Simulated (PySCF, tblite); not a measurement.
# Si4Se4, a small inorganic cluster: infrared bands, NMR shifts, core binding energies and electronic excitations

Wanted: the infrared bands, NMR shifts, core binding energies and electronic excitations for `[Si]1[Se][Si][Se][Si][Se][Si][Se]1`. It is drawn as: a ring of 4 formula units.

Computed with tblite 0.8.0 and PySCF 2.14.0; each step states its level. No surroundings beyond the atoms listed, unless a continuum is named. Atoms count from 0, parts from 1.

### Step 1. The system as given

8 atoms, charge 0, multiplicity 1; geometry: distance geometry start.

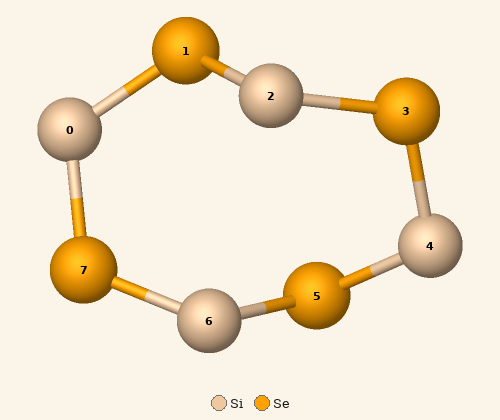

The starting geometry (silicon light orange, selenium orange), atoms numbered.

### Step 2. Relaxing the cluster with GFN2-xTB

Job settings and geometry (Å):

```
{"job": {"kind": "relax", "xc": "GFN2-xTB", "basis": "xTB"}, "charge": 0, "multiplicity": 1}
Si    -2.909154     0.438291    -0.504153
Se    -1.216072     1.845697    -0.916813
Si     0.359649     1.976030     0.715145
Se     2.408653     1.559270    -0.245140
Si     2.961382    -0.628002    -0.120041
Se     1.173274    -1.944759    -0.631519
Si    -0.306273    -1.831997     1.087444
Se    -2.403384    -1.447079     0.572316
```

Level: GFN2-xTB geometry optimisation, gas phase.

On the command line:

```console
$ OMP_NUM_THREADS=1 python cluster_run.py task.json out
```

The driver reads the jobs from task.json and runs them one after another.

Log:

```text
step      E/eV     max force
  0    -536.40939    1.964
  1    -536.54531    1.449
  2    -536.76425    0.395
  3    -536.78270    0.291
  4    -536.79029    0.324
  5    -536.80439    0.326
  6    -536.82516    0.328
  7    -536.84764    0.363
  8    -536.86398    0.331
  9    -536.87491    0.333
 10    -536.88556    0.317
 11    -536.89734    0.376
 12    -536.91055    0.461
 13    -536.92741    0.503
 14    -536.95567    0.592
 15    -537.00116    0.737
 16    -537.04835    0.768
 17    -537.09800    0.868
 18    -537.17806    0.659
 19    -537.23571    0.606
 20    -537.25933    0.571
 21    -537.31726    0.583
 22    -537.34372    0.711
 23    -537.35900    0.351
 24    -537.38142    0.285
 25    -537.39425    0.334
 26    -537.40326    0.276
 27    -537.41629    0.263
 28    -537.42144    0.223
 29    -537.42730    0.178
 30    -537.42978    0.167
 31    -537.43189    0.118
 32    -537.43298    0.082
 33    -537.43387    0.092
 34    -537.43488    0.109
 35    -537.43632    0.128
 36    -537.43799    0.121
 37    -537.43952    0.096
 38    -537.44082    0.103
 39    -537.44196    0.087
 40    -537.44299    0.069
 41    -537.44370    0.069
 42    -537.44410    0.055
 43    -537.44449    0.059
 44    -537.44516    0.081
 45    -537.44628    0.099
 46    -537.44763    0.103
 47    -537.44871    0.088
 48    -537.44934    0.060
 49    -537.44978    0.057
 50    -537.45029    0.049
 51    -537.45078    0.057
 52    -537.45115    0.064
 53    -537.45151    0.061
 54    -537.45202    0.062
 55    -537.45260    0.069
 56    -537.45304    0.052
 57    -537.45330    0.045
 58    -537.45350    0.038
 59    -537.45374    0.046
 60    -537.45401    0.058
 61    -537.45428    0.054
 62    -537.45453    0.049
 63    -537.45481    0.048
 64    -537.45513    0.035
 65    -537.45535    0.029
 66    -537.45547    0.035
 67    -537.45554    0.036
 68    -537.45562    0.031
 69    -537.45571    0.025
 70    -537.45582    0.014
 71    -537.45586    0.010
 72    -537.45587    0.006
```

The steps of the relaxation:

```
step  energy from step 0 (eV)  largest force (eV/Å)
   0                   0.0000                1.9635
   3                  -0.3733                0.2910
   6                  -0.4158                0.3275
   9                  -0.4655                0.3329
  12                  -0.5012                0.4619
  15                  -0.5918                0.7373
  18                  -0.7687                0.6592
  21                  -0.9079                0.5831
  24                  -0.9720                0.2849
  27                  -1.0069                0.2628
  30                  -1.0204                0.1671
  33                  -1.0245                0.0919
  36                  -1.0286                0.1208
  39                  -1.0326                0.0873
  42                  -1.0347                0.0548
  45                  -1.0369                0.0985
  48                  -1.0399                0.0594
  51                  -1.0414                0.0573
  54                  -1.0426                0.0622
  57                  -1.0439                0.0446
  60                  -1.0446                0.0589
  63                  -1.0454                0.0477
  66                  -1.0461                0.0353
  69                  -1.0463                0.0251
  72                  -1.0465                0.0067
```

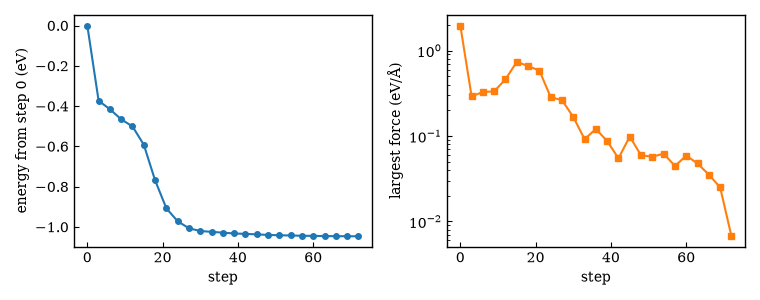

Energy and largest force along the relaxation.

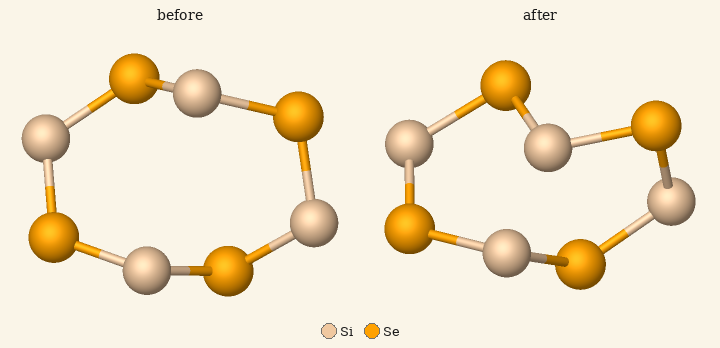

The geometry before (left) and after (right).

Close pairs (by a distance rule), those that changed most:

| bond | before (Å) | after (Å) | change (Å) |
| --- | --- | --- | --- |
| Si2–Si6 | 3.884 | 2.435 | -1.448 |
| Se5–Si6 | 2.271 | 2.508 | +0.238 |
| Si6–Se7 | 2.193 | 2.423 | +0.229 |
| Si0–Se1 | 2.240 | 2.408 | +0.168 |
| Se3–Si4 | 2.259 | 2.359 | +0.099 |
| Si0–Se7 | 2.229 | 2.286 | +0.057 |
| Si4–Se5 | 2.279 | 2.323 | +0.044 |
| Si2–Se3 | 2.301 | 2.320 | +0.019 |

### Step 3. Infrared spectrum: GFN2-xTB

Job settings and geometry (Å):

```
{"job": {"kind": "ir", "xc": "GFN2-xTB", "basis": "xTB"}, "charge": 0, "multiplicity": 1}
Si    -2.873994     0.315834    -0.955389
Se    -0.960886     1.776486    -1.015009
Si     0.281545     0.855717     0.664603
Se     2.483371     1.539463     0.409323
Si     2.748376    -0.282187    -1.065214
Se     1.040053    -1.723882    -0.434615
Si    -0.247213    -1.296103     1.675294
Se    -2.471252    -1.185329     0.721008
```

With the program's defaults for keys left out, this is: GFN2-xTB harmonic vibrations, gas phase.

Log:

```text
mode    cm-1     km/mol
  1      34.7      0.67
  2      35.7      0.92
  3      43.5      0.38
  4      60.1      1.12
  5      70.7      0.82
  6      86.2      2.88
  7     115.9      1.94
  8     121.8      0.51
  9     144.0      2.75
 10     158.7     12.86
 11     197.5      6.68
 12     270.6     41.19
 13     275.0     56.80
 14     283.1     99.59
 15     318.7     21.99
 16     335.1     20.86
 17     375.4     65.55
 18     392.6     37.28
```

The strongest bands and the atoms that carry them:

| cm⁻¹ | km/mol | atoms |
| --- | --- | --- |
| 271 | 41.2 | Si6 38 %, Si2 24 %, Se5 13 %, Si4 10 % |
| 275 | 56.8 | Si6 38 %, Si4 21 %, Si0 15 %, Se7 11 % |
| 283 | 99.6 | Si0 42 %, Si4 23 %, Si6 13 %, Se1 10 % |
| 319 | 22.0 | Si4 72 %, Se5 14 % |
| 375 | 65.5 | Si2 63 %, Se3 13 %, Si4 12 % |
| 393 | 37.3 | Si2 61 %, Si6 15 %, Si0 11 % |

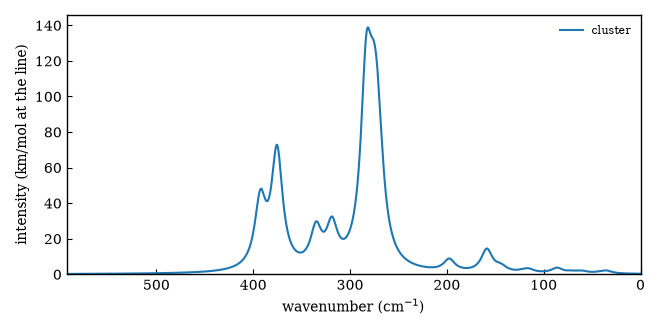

Infrared spectrum, unscaled, lines 14 cm⁻¹ wide.

### Step 4. NMR shieldings: PBE0/pcSseg-1

Settings changed since step 3:

```diff
@@ -1,2 +1,2 @@
-{"job": {"kind": "ir", "xc": "GFN2-xTB", "basis": "xTB"}, "charge": 0, "multiplicity": 1}
+{"job": {"kind": "nmr", "xc": "PBE0", "basis": "pcSseg-1"}, "charge": 0, "multiplicity": 1}
 Si    -2.873994     0.315834    -0.955389
```

With the program's defaults for keys left out, this is: GIAO PBE0/pcSseg-1 NMR shielding, non-relativistic, gas phase.

Log:

```text
coarse grid: 54976 points
cycle   1  E = -10761.5717577642  dE = -3.249e+00  |g| = 1.318e+00  |ddm| = 4.216e+00
cycle   2  E = -10761.5165678738  dE =  5.519e-02  |g| = 7.940e-01  |ddm| = 1.664e+00
cycle   3  E = -10761.5946425944  dE = -7.807e-02  |g| = 4.679e-01  |ddm| = 1.639e+00
cycle   4  E = -10761.6700112166  dE = -7.537e-02  |g| = 1.055e-01  |ddm| = 8.174e-01
cycle   5  E = -10761.6714987885  dE = -1.488e-03  |g| = 6.479e-02  |ddm| = 2.452e-01
cycle   6  E = -10761.6729524399  dE = -1.454e-03  |g| = 6.333e-03  |ddm| = 1.075e-01
cycle   7  E = -10761.6729555457  dE = -3.106e-06  |g| = 5.134e-03  |ddm| = 1.494e-02
cycle   8  E = -10761.6729649107  dE = -9.365e-06  |g| = 8.668e-04  |ddm| = 8.298e-03
final grid: 100000 points
cycle   9  E = -10761.6729545733  dE =  7.778e-07  |g| = 1.712e-03  |ddm| = 4.102e-03
cycle  10  E = -10761.6729506337  dE =  3.940e-06  |g| = 3.627e-03  |ddm| = 8.124e-03
cycle  11  E = -10761.6729556829  dE = -5.049e-06  |g| = 1.901e-04  |ddm| = 5.546e-03
cycle  12  E = -10761.6729556926  dE = -9.686e-09  |g| = 3.028e-05  |ddm| = 2.722e-04
cycle  13  E = -10761.6729556928  dE = -1.946e-10  |g| = 1.215e-05  |ddm| = 5.397e-05
converged SCF energy = -10761.6729556928

GIAO shielding tensors (ppm)
atom      isotropic    diamagn.    paramagn.     s11        s22        s33       span
  0 Si    -128.407     874.057   -1002.463   -607.832    -39.050    261.662    869.494
  1 Se     969.501    3004.892   -2035.391    334.515   1038.422   1535.565   1201.050
  2 Si     159.157     877.188    -718.031    -29.641    181.506    325.605    355.247
  3 Se    1275.027    3004.158   -1729.131    -37.656   1337.973   2524.764   2562.420
  4 Si     -54.117     873.888    -928.005   -548.182    -80.260    466.091   1014.273
  5 Se    1167.706    3003.604   -1835.899    153.458    209.903   3139.756   2986.297
  6 Si     401.613     873.666    -472.054    170.420    404.618    629.800    459.380
  7 Se    1000.008    3003.529   -2003.521   -131.052   1523.466   1607.610   1738.662
```

Wall time 2.8 min (1 thread of Intel Xeon at 2.70GHz, shared host); peak memory 1.6 GiB.

The references, computed at this level on geometries of the same kind, shield at (ppm): ²⁹Si TMS 349.2, ⁷⁷Se Me2Se 1758. Their shielding less the atom's gives the shift. The references are single molecules in the gas phase.

```
atoms                 environment  σ (ppm)  δ (ppm)
  Si0      silicon bonded to 2 Se   -128.4    477.6
  Si4      silicon bonded to 2 Se    -54.1    403.3
  Si2  silicon bonded to 2 Se, Si    159.2    190.0
  Si6  silicon bonded to 2 Se, Si    401.6    -52.5
  Se1     selenium bonded to 2 Si      970      789
  Se7     selenium bonded to 2 Si     1000      758
  Se5     selenium bonded to 2 Si     1168      591
  Se3     selenium bonded to 2 Si     1275      483
```

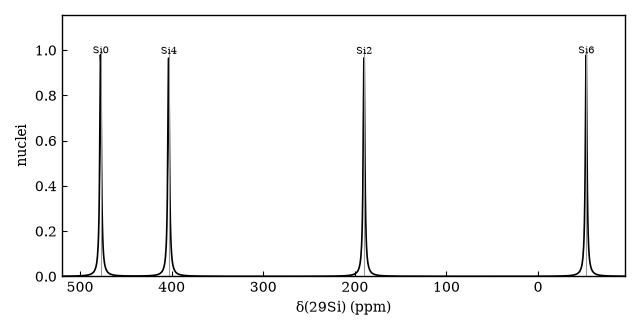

²⁹Si lines at the computed shifts, without couplings. Lines are broadened to a width of 2 ppm (Lorentzian).

Charges from the same density, by scheme (e):

```
atoms  Mulliken    IAO  Hirshfeld  ESP fit
  Si0      0.59   0.21       0.14     0.08
  Se1     -0.51  -0.21      -0.12    -0.13
  Si2      0.51   0.38       0.18     0.31
  Se3     -0.54  -0.25      -0.14    -0.14
  Si4      0.62   0.25       0.16     0.11
  Se5     -0.59  -0.21      -0.12    -0.09
  Si6      0.50   0.07       0.06    -0.02
  Se7     -0.58  -0.24      -0.16    -0.12
```

Hirshfeld charges:

```csv
atom,value (e)
Si0,0.14
Se1,-0.12
Si2,0.18
Se3,-0.14
Si4,0.16
Se5,-0.12
Si6,0.06
Se7,-0.16
```

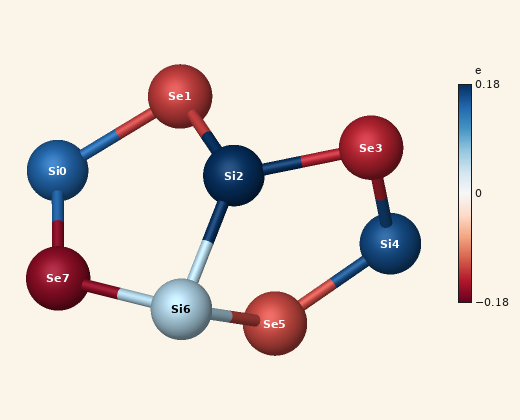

Hirshfeld charges, as colours on the atoms.

Mayer bond orders: Si0–Se1 0.87, Se1–Si2 1.02, Si2–Se3 0.91, Se3–Si4 0.94, Si4–Se5 0.99, Se5–Si6 0.58, Si6–Se7 0.73, Se7–Si0 1.14, Si2–Si6 0.64.

Ring of atoms Si0, Se1, Si2, Si6, Se7: NICS(0) -5.9, NICS(1) -4.9, NICS(1)zz -7.2 ppm (means of both faces).

Ring of atoms Si2, Se3, Si4, Se5, Si6: NICS(0) -6.7, NICS(1) -4.7, NICS(1)zz -1.3 ppm (means of both faces; NICS(1) differs between them: -7.6 and -1.7).

### Step 5. Core holes by ΔSCF: SCAN, X2C

Settings changed since step 4:

```diff
@@ -1,2 +1,2 @@
-{"job": {"kind": "nmr", "xc": "PBE0", "basis": "pcSseg-1"}, "charge": 0, "multiplicity": 1}
+{"job": {"kind": "xps", "holes": 4}, "charge": 0, "multiplicity": 1}
 Si    -2.873994     0.315834    -0.955389
```

Method: delta-SCF UKS SCAN, pcX-2 on the ionised atom, pcseg-1 elsewhere, spin-free X2C.

Log:

```text
ground state, core basis on atom 0 (Si), 222 functions
  cycle   1  E = -10854.02322667  |g| = 6.00e-01
  cycle   2  E = -10853.20686076  |g| = 1.51e+00
  cycle   3  E = -10854.12953424  |g| = 2.60e-01
  cycle   4  E = -10854.14205179  |g| = 2.05e-01
  cycle   5  E = -10854.16023307  |g| = 4.93e-02
  cycle   6  E = -10854.16108041  |g| = 1.78e-02
  cycle   7  E = -10854.16119028  |g| = 8.31e-03
  cycle   8  E = -10854.16121299  |g| = 4.44e-03
  cycle   9  E = -10854.16121701  |g| = 1.17e-03
  cycle  10  E = -10854.16122368  |g| = 5.02e-04
  cycle  11  E = -10854.16122339  |g| = 2.01e-04
  E(ground) = -10854.28090215 Eh
hole in Si 2p of atom 0
  cycle   1  E = -10849.83541813  |g| = 1.23e+00
  cycle   2  E = -10844.55370631  |g| = 2.63e+00
  cycle   3  E = -10846.28361819  |g| = 1.86e+00
  cycle   4  E = -10850.11094723  |g| = 3.53e-01
  cycle   5  E = -10849.73593029  |g| = 7.40e-01
  cycle   6  E = -10850.18379210  |g| = 1.66e-01
  cycle   7  E = -10850.19798828  |g| = 1.05e-01
  cycle   8  E = -10850.20488379  |g| = 5.64e-02
  cycle   9  E = -10850.20752984  |g| = 1.88e-02
  cycle  10  E = -10850.20788526  |g| = 6.99e-03
  cycle  11  E = -10850.20796306  |g| = 6.45e-03
  cycle  12  E = -10850.20803929  |g| = 5.03e-03
  cycle  13  E = -10850.20809113  |g| = 6.17e-03
  cycle  14  E = -10850.20817605  |g| = 3.79e-03
  cycle  15  E = -10850.20819917  |g| = 1.72e-03
  cycle  16  E = -10850.20820108  |g| = 1.72e-03
  cycle  17  E = -10850.20820191  |g| = 8.84e-04
  cycle  18  E = -10850.20820561  |g| = 6.10e-04
  cycle  19  E = -10850.20820380  |g| = 3.02e-04
  E(ion) = -10850.34082019 Eh   <S^2> = 0.9915   hole on atom = 1.003   binding energy = 107.215 eV
  2p3/2 = 106.936 eV   2p1/2 = 107.565 eV
ground state, core basis on atom 2 (Si), 222 functions
  cycle   1  E = -10854.16240679  |g| = 2.88e-01
  cycle   2  E = -10854.16186324  |g| = 4.96e-02
  cycle   3  E = -10854.15660475  |g| = 1.16e-01
  cycle   4  E = -10854.16241263  |g| = 2.45e-02
  cycle   5  E = -10854.16259702  |g| = 1.28e-02
  cycle   6  E = -10854.16266526  |g| = 1.58e-03
  cycle   7  E = -10854.16265940  |g| = 7.37e-04
  cycle   8  E = -10854.16266446  |g| = 2.97e-04
  E(ground) = -10854.28249455 Eh
hole in Si 2p of atom 2
  cycle   1  E = -10849.81128437  |g| = 1.25e+00
  cycle   2  E = -10846.35513255  |g| = 2.57e+00
  cycle   3  E = -10849.29662674  |g| = 1.01e+00
  cycle   4  E = -10849.51021568  |g| = 8.36e-01
  cycle   5  E = -10849.93348370  |g| = 5.16e-01
  cycle   6  E = -10850.10557608  |g| = 2.96e-01
  cycle   7  E = -10850.17338028  |g| = 1.33e-01
  cycle   8  E = -10850.18366265  |g| = 6.72e-02
  cycle   9  E = -10850.18443304  |g| = 5.98e-02
  cycle  10  E = -10850.18741613  |g| = 1.57e-02
  cycle  11  E = -10850.18761988  |g| = 7.42e-03
  cycle  12  E = -10850.18765548  |g| = 4.05e-03
  cycle  13  E = -10850.18767446  |g| = 1.60e-03
  cycle  14  E = -10850.18767421  |g| = 9.45e-04
  cycle  15  E = -10850.18767445  |g| = 6.33e-04
  cycle  16  E = -10850.18767673  |g| = 4.08e-04
  E(ion) = -10850.31936604 Eh   <S^2> = 0.7696   hole on atom = 1.003   binding energy = 107.842 eV
  2p3/2 = 107.552 eV   2p1/2 = 108.183 eV
ground state, core basis on atom 4 (Si), 222 functions
  cycle   1  E = -10854.16127719  |g| = 2.89e-01
  cycle   2  E = -10854.16088276  |g| = 4.93e-02
  cycle   3  E = -10854.15779156  |g| = 9.58e-02
  cycle   4  E = -10854.16141707  |g| = 2.20e-02
  cycle   5  E = -10854.16154407  |g| = 1.02e-02
  cycle   6  E = -10854.16158744  |g| = 1.75e-03
  cycle   7  E = -10854.16158065  |g| = 6.72e-04
  cycle   8  E = -10854.16158276  |g| = 2.80e-04
  E(ground) = -10854.28114035 Eh
hole in Si 2p of atom 4
  cycle   1  E = -10849.82907620  |g| = 1.23e+00
  cycle   2  E = -10842.91321751  |g| = 2.85e+00
  cycle   3  E = -10846.77038205  |g| = 1.70e+00
  cycle   4  E = -10849.60112246  |g| = 7.29e-01
  cycle   5  E = -10849.60352794  |g| = 8.11e-01
  cycle   6  E = -10850.14294153  |g| = 2.47e-01
  cycle   7  E = -10850.16472708  |g| = 2.07e-01
  cycle   8  E = -10850.18886464  |g| = 1.35e-01
  cycle   9  E = -10850.20090823  |g| = 6.87e-02
  cycle  10  E = -10850.20516810  |g| = 1.84e-02
  cycle  11  E = -10850.20545221  |g| = 1.48e-02
  cycle  12  E = -10850.20570318  |g| = 1.05e-02
  cycle  13  E = -10850.20588763  |g| = 8.03e-03
  cycle  14  E = -10850.20616212  |g| = 8.49e-03
  cycle  15  E = -10850.20625967  |g| = 4.07e-03
  cycle  16  E = -10850.20627135  |g| = 1.71e-03
  cycle  17  E = -10850.20627947  |g| = 9.15e-04
  cycle  18  E = -10850.20627985  |g| = 4.74e-04
  E(ion) = -10850.33875327 Eh   <S^2> = 1.0757   hole on atom = 1.003   binding energy = 107.278 eV
  2p3/2 = 107.011 eV   2p1/2 = 107.638 eV
ground state, core basis on atom 6 (Si), 222 functions
  cycle   1  E = -10854.16035866  |g| = 2.89e-01
  cycle   2  E = -10854.15980246  |g| = 4.91e-02
  cycle   3  E = -10854.15556045  |g| = 1.04e-01
  cycle   4  E = -10854.16056995  |g| = 1.96e-02
  cycle   5  E = -10854.16065004  |g| = 1.05e-02
  cycle   6  E = -10854.16069886  |g| = 2.07e-03
  cycle   7  E = -10854.16069752  |g| = 8.79e-04
  cycle   8  E = -10854.16070744  |g| = 3.23e-04
  E(ground) = -10854.28052153 Eh
hole in Si 2p of atom 6
  cycle   1  E = -10849.84810928  |g| = 1.24e+00
  cycle   2  E = -10845.51860348  |g| = 2.62e+00
  cycle   3  E = -10848.53124889  |g| = 1.38e+00
  cycle   4  E = -10850.07613357  |g| = 4.22e-01
  cycle   5  E = -10850.06571839  |g| = 4.49e-01
  cycle   6  E = -10850.21406194  |g| = 9.30e-02
  cycle   7  E = -10850.21396089  |g| = 9.27e-02
  cycle   8  E = -10850.22138604  |g| = 1.28e-02
  cycle   9  E = -10850.22143909  |g| = 1.01e-02
  cycle  10  E = -10850.22152903  |g| = 3.00e-03
  cycle  11  E = -10850.22153209  |g| = 1.07e-03
  cycle  12  E = -10850.22153126  |g| = 8.63e-04
  cycle  13  E = -10850.22153229  |g| = 5.20e-04
  cycle  14  E = -10850.22153123  |g| = 3.18e-04
  E(ion) = -10850.35425154 Eh   <S^2> = 0.7599   hole on atom = 1.003   binding energy = 106.839 eV
  2p3/2 = 106.656 eV   2p1/2 = 107.281 eV
```

Run time: 1.7 min. Hardware: 1 thread of Intel Xeon at 2.70GHz, shared host; peak memory 0.8 GiB.

Binding energies by hole, beside the orbital energy of the ground state; the difference holds orbital relaxation and, for a density functional, its self-interaction error:

| hole | stands for | environment | ΔSCF (eV; 2p as the shell's mean) | −ε (eV) | ⟨S²⟩ |
| --- | --- | --- | --- | --- | --- |
| Si2p on Si0 | Si0 | silicon bonded to 2 Se | 107.15 (doubtful) | 97.7 | 0.992 |
| Si2p on Si2 | Si2 | silicon bonded to 2 Se, Si | 107.76 | 98.4 | 0.770 |
| Si2p on Si4 | Si4 | silicon bonded to 2 Se | 107.22 (doubtful) | 97.9 | 1.076 |
| Si2p on Si6 | Si6 | silicon bonded to 2 Se, Si | 106.86 | 97.5 | 0.760 |

Doubtful: the ion did not converge, its hole moved, or its ⟨S²⟩ is well above 0.75.

With the spin-orbit splitting: Si2 2p3/2 107.55, 2p1/2 108.18 eV; Si6 2p3/2 106.66, 2p1/2 107.28 eV. The table gives each 2p level as the mean over the whole 2p shell (two parts 2p3/2, one part 2p1/2), which differs a little from the single hole in the log.

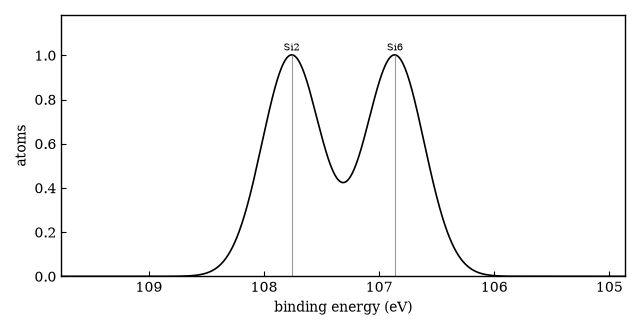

The Si2p photoelectron lines, weighted by the number of atoms. Only 2 of the 4 Si atoms are covered by sound results. Lines are broadened to a width of 0.60 eV (Gaussian).

[end of part 1 of 2]
